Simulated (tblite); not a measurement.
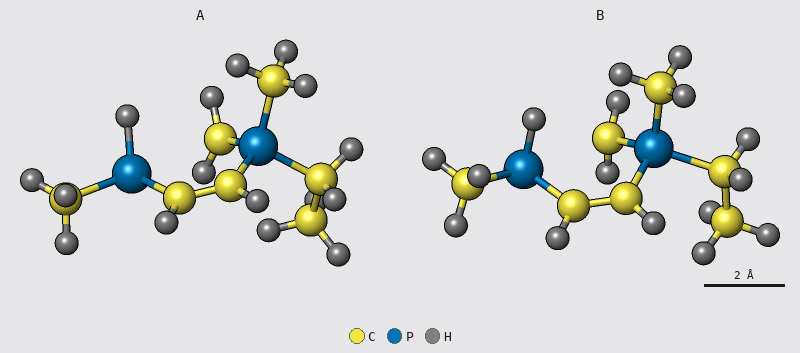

Two geometries of C7H16P2, drawn at one scale. One is the start of a relaxation, the other its converged end. Style: ball-and-stick. Shown at a tilt.

The calculation used GFN2-xTB geometry optimisation, gas phase in tblite 0.8.0. 

### Which of the two is the end point?

Structure B is the relaxed one. The atom that moves furthest after the best rigid fit is an H atom (1.22 Å). Largest moves by element: H 1.22 Å, C 0.58 Å, P 0.29 Å. Among the contacts that change: C–P 1.597 → 1.710 Å, C–P 2.768 → 2.700 Å, P–P 3.251 → 3.314 Å, H–P 1.446 → 1.392 Å. Bond angles that change, for instance: C–P–C 112.4° → 128.8°, C–P–H 112.0° → 97.1°, P–C–H 123.6° → 110.3°. Groups turn about C–C by about 30°, C–P by about 20°. Over 172 geometry steps the energy falls by 33.6 kcal/mol.
